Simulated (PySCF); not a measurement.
Run report: HfN₄H₈, single-point calculation

The run: single-point calculation of HfN₄H₈, SMILES N[Hf](N)(N)N. Method and program: RPA (PBE)/def2-SVP, RKS, core potentials def2-svp (PySCF 2.14.0).

The geometry comes from this level: PBE0-D4/def2-TZVP.

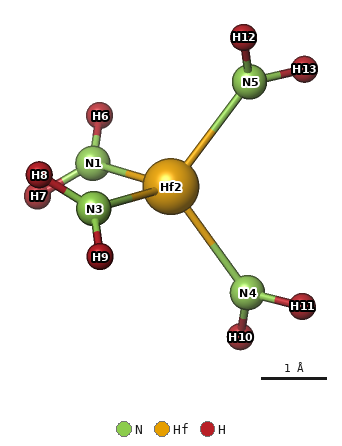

Fig. 1: The structure (ball-and-stick view, seen at a tilt; atoms are numbered from 1 in the order of the input). Sticks mark near contacts.

**Input file (input.py)**
```python
from pyscf import gto, dft
from pyscf.gw.rpa import RPA

mol = gto.M(
    atom='''
N       -1.892290       0.539860      -0.567300
Hf       0.000170      -0.000190       0.000180
N       -0.092830      -1.827950       0.920030
N        1.218200      -0.104950      -1.643110
N        0.766900       1.394050       1.289870
H       -2.332080       1.439560      -0.439190
H       -2.571790      -0.096310      -0.961490
H       -0.819050      -2.103730       1.566890
H        0.512350      -2.620290       0.761180
H        0.933270      -0.115740      -2.611560
H        2.228090      -0.081500      -1.605960
H        0.882860       1.300200       2.288380
H        1.166170       2.276990       1.002090
''',
    max_memory=1860,
    verbose=3,
    spin=0,
    basis='def2-svp',
    ecp={'Hf': 'def2-svp'},
    charge=0,
)

myscf = dft.RKS(mol)
myscf.xc = 'pbe'
myscf.conv_tol = 1e-10
myscf.grids.level = 5
myscf.kernel()
if not myscf.converged:
    myscf = myscf.newton().run(myscf.mo_coeff, myscf.mo_occ)

rpa = RPA(myscf, frozen=4)
rpa.kernel()
e_exx = myscf.to_hf().energy_tot(myscf.make_rdm1())
e_final = e_exx + rpa.e_corr
print('E = %.10f Eh' % e_final)
```

Run as:
```bash
OMP_NUM_THREADS=1 python input.py
```

**What the program printed**
```
converged SCF energy = -271.570803173095

WARN: Even tempered Gaussians are generated as DF auxbasis for  Hf

E(RPA) = -271.293857023301  E_corr = -1.43832173325847  E_hf = -269.855535290043
E = -271.2878700957 Eh
```

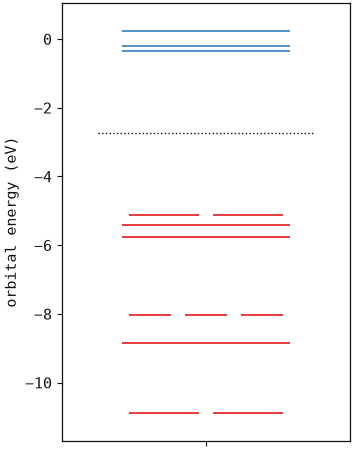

Fig. 2: Orbital energies near the frontier (SCF reference); the dotted line parts filled from empty levels, and levels within 0.02 eV of each other stand side by side. Highest filled −5.13 eV, lowest empty −0.34 eV, 4.79 eV apart.

**Summary**

| quantity | value |
| --- | --- |
| outcome | converged |
| total energy | −271.287870 hartree |
| SCF energy | −271.570803 hartree |
| correlation energy | −1.438322 hartree |
| basis functions | 128 |
| HOMO of the SCF reference | −5.13 eV |
| LUMO of the SCF reference | −0.34 eV |
| hardware | 1 thread of Intel Xeon @ 2.50GHz (Skylake/Cascade Lake), 189 GiB of memory available, shared host |
| wall time | 76 s |
| peak memory | 0.76 GiB |
